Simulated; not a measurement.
# Bi on the In site in InP: how the atoms around it move

Bi on the In site in InP, a crystal with space group F4̄3m: charge state +1, in a supercell of 54 atoms whose total spin moment was set to 1 μB. The atoms were relaxed with r²SCAN.

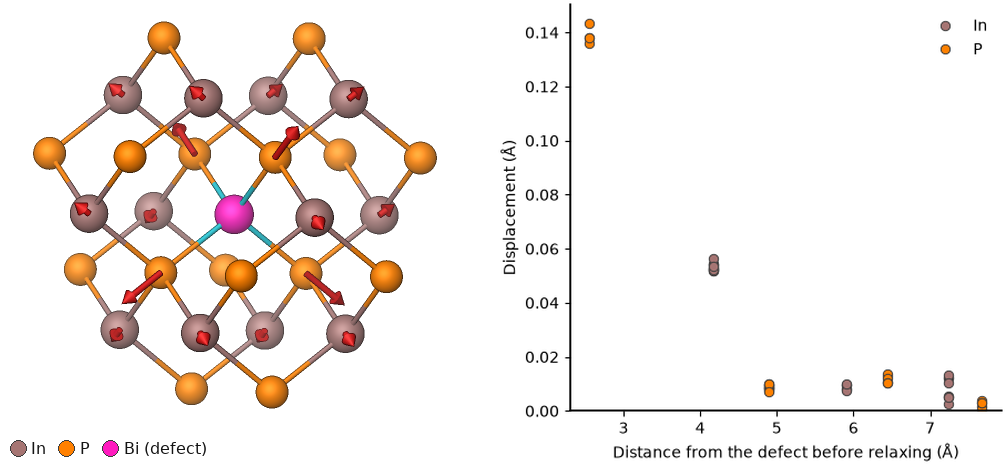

Left: the surroundings of the defect before relaxing, with arrows 10 times as long as the displacements. Right: how far each other atom moves.

The nearest neighbours of the Bi atom are four P. Their distance from it grows from 2.56 to 2.70 Å on average. The largest displacement of another atom is 0.14 Å; beyond 6.3 Å, half the shortest distance between a defect and its periodic image, no atom moves by more than 0.02 Å.

Run time: 18 min on 4 threads of Arm Neoverse V2, shared host (relaxation of atoms, r2SCAN, spin-polarised, In26BiP27, 54 atoms, charge +1, k-mesh 2×2×2, cutoff 500 eV).
